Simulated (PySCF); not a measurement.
# PH3 (phosphine): CCSD(T)/aug-cc-pVTZ

Aim: the energy change on altering one bond length of PH3 (phosphine) at CCSD(T)/aug-cc-pVTZ, from 2 runs. 

Program for the calculation: PySCF 2.14.0.

2 further runs of the same task are left out: 2 set aside as unsound or not needed. Runs told in other sessions of the task aren't counted.

## Step 1: Starting point

PH3: 4 atoms, total charge 0, spin state singlet. SMILES: `P`. The shape is that of a PBE0-D4/def2-TZVP optimisation.

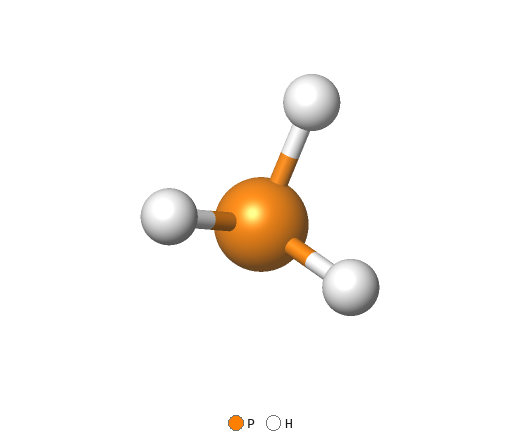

The structure, seen from a chosen angle (phosphorus orange, hydrogen white).

## Step 2: The energy at CCSD(T)/aug-cc-pVTZ

run.py reads:

```python
# P
from pyscf import gto, scf, cc

mol = gto.M(
    atom='''
P      0.653845    -0.616996    -0.628901
H      1.192228    -0.064251     1.940749
H     -1.900120    -1.252888    -0.108092
H      0.054235     1.934135    -1.203567
''',
    verbose=3,
    basis='aug-cc-pvtz',
    unit='bohr',
    max_memory=1860,
)

mf = scf.RHF(mol)
mf.conv_tol = 1e-10
mf.kernel()
if not mf.converged:
    mf = mf.newton().run(mf.mo_coeff, mf.mo_occ)

mycc = cc.CCSD(mf, frozen=5)
mycc.kernel()
e_t = mycc.ccsd_t()
energy = mycc.e_tot + e_t
print(f'total energy: {energy:.8f} hartree')
```

Started as:

```
$ OMP_NUM_THREADS=1 python run.py
```

Log:

```text
converged SCF energy = -342.48759183925
E(CCSD) = -342.6891373525727  E_corr = -0.2015455133222591
CCSD(T) correction = -0.00715068098507952
total energy: -342.69628803 hartree
```

It took 33 s on 1 thread of Arm Neoverse V2, shared host; peak memory 1.7 GiB.

## Step 3: The distorted shape at the same level

job.py reads:

```python
from pyscf import gto, cc

mol = gto.Mole()
mol.atom = 'P 0.504648 -1.001493 -0.180752; H 0.789548 -0.708993 1.179048; H -0.846852 -1.337993 0.094848; H 0.028700 1.023500 -0.636900'
mol.verbose = 3
mol.basis = 'aug-cc-pvtz'
mol.max_memory = 1860
mol.spin = 0
mol.build()

hf = mol.RHF()
hf.conv_tol = 1e-10
hf.kernel()
if not hf.converged:
    hf = hf.newton().run(hf.mo_coeff, hf.mo_occ)

mycc = cc.CCSD(hf, frozen=5)
mycc.kernel()
e_t = mycc.ccsd_t()
energy = mycc.e_tot + e_t
print(f'total energy: {energy:.8f} hartree')
```

Started as:

```
$ OMP_NUM_THREADS=1 python job.py
```

Log:

```text
converged SCF energy = -342.402682998769
E(CCSD) = -342.6166317422617  E_corr = -0.2139487434923984
CCSD(T) correction = -0.00944136004410221
total energy: -342.62607310 hartree
```

It took 35 s on 1 thread of Arm Neoverse V2, shared host; peak memory 1.7 GiB.

## Step 4: What came out

Level: CCSD(T)/aug-cc-pVTZ, 5 core orbitals frozen.

```
                                                         quantity          value
                                        first shape: total energy  -342.69629 Eh
                first shape: dipole moment (Hartree–Fock density)         0.67 D
                 first shape: HOMO energy (Hartree–Fock orbitals)      -10.59 eV
                 first shape: LUMO energy (Hartree–Fock orbitals)        0.80 eV
               first shape: HOMO–LUMO gap (Hartree–Fock orbitals)       11.39 eV
         first shape: correlation energy (5 core orbitals frozen)     -208.7 mEh
                                      first shape: (T) correction      -7.15 mEh
                                       first shape: T1 diagnostic          0.014
                                    distorted shape: total energy  -342.62607 Eh
            distorted shape: dipole moment (Hartree–Fock density)         1.16 D
             distorted shape: HOMO energy (Hartree–Fock orbitals)      -10.23 eV
             distorted shape: LUMO energy (Hartree–Fock orbitals)        0.43 eV
           distorted shape: HOMO–LUMO gap (Hartree–Fock orbitals)       10.66 eV
     distorted shape: correlation energy (5 core orbitals frozen)     -223.4 mEh
                                  distorted shape: (T) correction      -9.44 mEh
                                   distorted shape: T1 diagnostic          0.023
energy change with the P1–H4 bond stretched from 1.420 to 2.130 Å       1.911 eV
```

In words: With the P1–H4 bond stretched from 1.420 to 2.130 Å the energy rises by 1.91 eV (184 kJ/mol). The first shape isn't relaxed at this level, so the change isn't measured from a minimum. The triples (first shape) make up 3.4 % of the correlation energy. The T1 diagnostic (distorted shape) of 0.023 is above the customary mark for such species, so a single reference may not serve. Mulliken charges (distorted shape) of the mean-field density run from -0.11 on P1 to +0.09 on H2; in a basis this large or diffuse they mean little. The triples (distorted shape) make up 4.2 % of the correlation energy.
